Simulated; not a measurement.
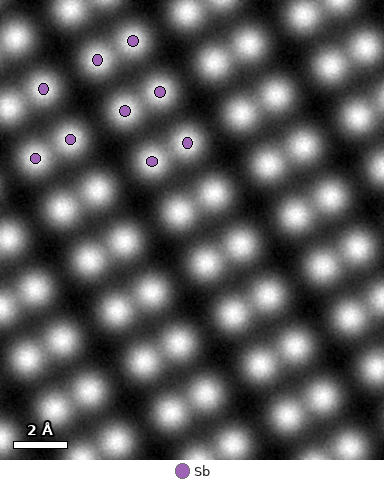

iDPC-like image of Sb (R-3m, No. 166) along [210]. Simulated as the projected potential of neutral atoms (B = 0.8 Å²) blurred by a 0.73 Å probe, the thin-sample limit of integrated differential phase contrast. The display is stretched by a gamma of 0.8; percentages refer to the linear signal. Shot noise was added. Structure used: the input geometry of an electronic-structure calculation (not necessarily at equilibrium).

Coloured dots in one corner mark the columns of the model.

**Describe what the image shows.**

The columns repeat on a rectangular net of 2.19 × 3.85 Å (plane group p2mm). All columns are alike (Sb). The shortest distance between visible columns is 1.52 Å in projection. Along the beam the structure repeats every 7.59 Å (by the cell; the image doesn't show it).

A run of the calculation behind this (2 atoms in its input, 3 SCF iterations) took 4.4 min of wall time on 4 threads (processor not recorded). The program was a development build.
